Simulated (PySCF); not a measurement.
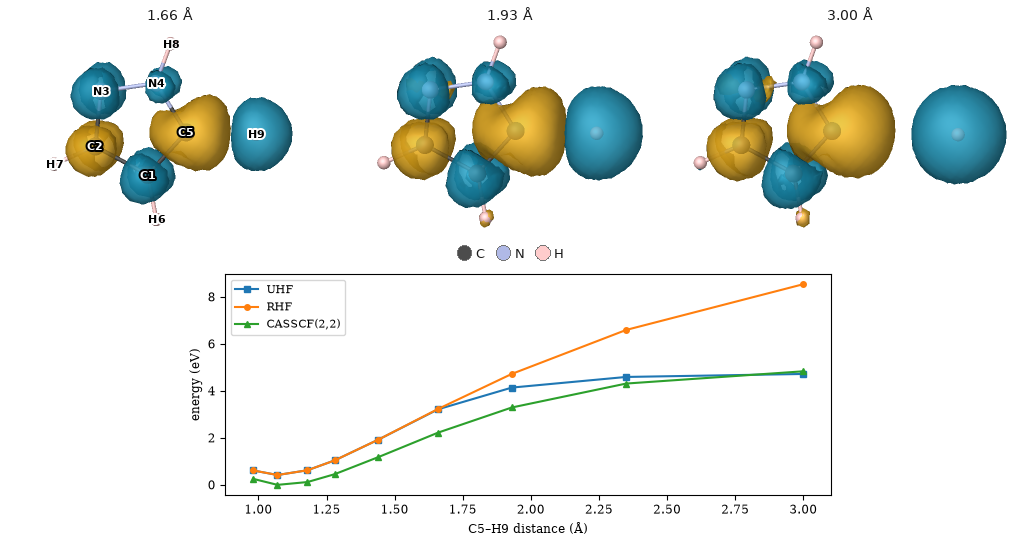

*C3H4N2, SMILES `c1cn[nH]c1`. Rigid stretch of the C5–H9 bond. Broken-symmetry UHF spin density at ±0.03 e/Å³ (yellow: α, teal: β). Below: energies along the scan, from the lowest point of the three curves.*

Method: 6-31+G* basis; geometry: GFN2-xTB; program: PySCF. No frequency check shows the geometry to be a minimum.

Input script:

```python
import numpy as np
from pyscf import gto, scf, mcscf

mol = gto.M(atom='''
C      0.72207     0.94657     0.00000
C      1.08394    -0.40937     0.00000
N      0.01842    -1.18395     0.00000
N     -1.02381    -0.35949     0.00000
C     -0.65170     0.93694     0.00000
H      1.37184     1.79692     0.00000
H      2.06599    -0.83797     0.00000
H     -1.95915    -0.73409     0.00000
H     -1.36685     1.73438     0.00000
''', basis='6-31+g*', charge=0, spin=0, verbose=4)
# stretch the bond between atoms 5 and 9, from long to short, fragments rigid
a, b, move = 4, 8, [8]
xyz = mol.atom_coords(unit='Angstrom')
u = xyz[b] - xyz[a]
r0 = np.linalg.norm(u)
rows, last, dm_u = [], None, None
for r in [3.0, 2.35, 1.93, 1.66, 1.44, 1.28, 1.18, 1.07, 0.98]:
    new = xyz.copy()
    new[move] += u / r0 * (r - r0)
    m = mol.set_geom_(new, unit='Angstrom', inplace=False)
    rhf = scf.RHF(m).density_fit(auxbasis='def2-universal-jkfit').run()
    uhf = scf.UHF(m).density_fit(auxbasis='def2-universal-jkfit').newton()
    if dm_u is None:
        c = rhf.mo_coeff
        h = m.nelectron // 2 - 1
        ca, cb = c.copy(), c.copy()
        ca[:, h], cb[:, h] = (c[:, h] + c[:, h + 1]) / 2**.5, (c[:, h] - c[:, h + 1]) / 2**.5
        dm_u = np.array([x[:, :h + 1] @ x[:, :h + 1].T for x in (ca, cb)])
    uhf.kernel(dm0=dm_u)
    for _ in range(3):
        c, _, stable, _ = uhf.stability(return_status=True)
        if stable:
            break
        uhf.kernel(c, uhf.mo_occ)
    dm_u = uhf.make_rdm1()
    mc = mcscf.CASSCF(rhf, 2, 2)
    mc.natorb = True
    mc.fix_spin_(ss=0)
    guess = mcscf.addons.make_natural_orbitals(uhf)[1] if last is None else mcscf.project_init_guess(mc, last.mo_coeff, last.mol)
    mc.kernel(guess)
    last = mc
    act = slice(mc.ncore, mc.ncore + mc.ncas)
    print('r %.3f  RHF %.6f  UHF %.6f  <S^2> %.3f  CASSCF %.6f  occupations' % (r, rhf.e_tot, uhf.e_tot, uhf.spin_square()[0], mc.e_tot), mc.mo_occ[act].round(4))
    rows.append((new, rhf.e_tot, uhf.e_tot, uhf.spin_square()[0], mc.e_tot, mc.mo_occ[act], mc.mo_coeff[:, act], dm_u[0] - dm_u[1], rhf.converged and uhf.converged and mc.converged))
    np.savez('result.npz', **{k: [row[i] for row in rows] for i, k in enumerate('xyz rhf uhf s2 cas occ c spin ok'.split())})
```

Command:

```sh
OMP_NUM_THREADS=1 python input.py
```

The run took 6 min on 1 thread of Arm Neoverse V2, on a shared host, peak memory 0.25 GiB.

UHF's ⟨S²⟩ passes 1 along the scan (up to 1.22), so it also polarises electrons outside the stretched bond; its energy lowering isn't due to that bond alone.

How does the broken-symmetry solution share the spin, and how far is it from a pure singlet?

At 3.00 Å excess α spin lies mostly on C5 and excess β on H9; the two could be swapped at no cost. ⟨S²⟩ is 0.18 at 1.66 Å, 0.79 at 1.93 Å and 1.22 at 3.00 Å, against 0 for a pure singlet and 1 for an equal mix of singlet and triplet.

Where does the UHF solution part from RHF?

Between 1.44 Å (⟨S²⟩ = 0, the two coincide) and 1.66 Å (⟨S²⟩ = 0.18); at 3.00 Å ⟨S²⟩ is 1.22 and UHF lies 3.8 eV below RHF.

How much energy does the stretch cost?

By CASSCF, 4.8 eV from the lowest point of the scan (1.07 Å) to 3.00 Å; RHF gives 8.1 eV from its own lowest point. The fragments aren't relaxed and dynamic correlation is missing, so this isn't a bond dissociation energy.
